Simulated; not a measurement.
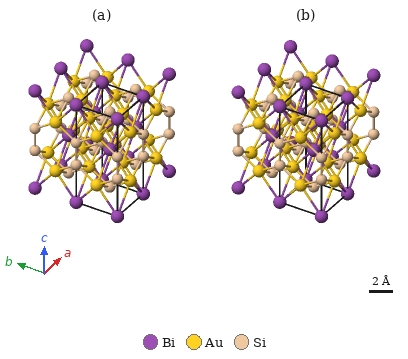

The structure of crystalline Si$_{2}$BiAu$_{2}$ (a generated structure, set up in I4/mmm) before (left) and after (right) a relaxation, at one scale.

Style: ball-and-stick. Shown: the conventional cell (2 times the calculation's cell), repeated 2 × 2 × 1 with one cell outlined, from a free direction. Lengths and directions refer to the drawn axes.

These are results of an electronic-structure code, DFT PBE, scalar-relativistic, plane waves, PAW, not measurements. Set-up: plane-wave cutoff 420 eV; k-point mesh 10 × 10 × 10; occupations gaussian; smearing width 0.05 eV; no spin polarisation; cell and atoms relaxed; force threshold 0.01 eV/Å; at most 50 steps.

Summarise the run.

Answer. After 3 accepted moves (4 points after the start) the energy has fallen by 1.1 meV per atom. Largest force component: 0.045 eV/Å at the start, 0.00022 eV/Å at the end. Pressure: −0.09 GPa at the start and −0.07 GPa at the end. The SCF was repeated once at an unchanged geometry on a basis and grid sized afresh for the cell, which shifted the energy by less than 0.05 meV per atom at most. The largest moves relative to the cell, 0.015 Å, are those of Si atoms. Au and Bi stay in place. The drawn cell changes as follows: a = b 4.379 → 4.419 Å (+0.9 %), c 10.444 → 10.270 Å (−1.7 %); the volume changes by +0.1 %. Some distances before and after: Au–Bi 3.408 → 3.387 Å, Si–Si 2.379 → 2.369 Å. The space group stays I4/mmm (No. 139). The run took 14 s on 8 threads of Arm Neoverse V1, with other jobs on the host, peak memory 0.76 GiB.
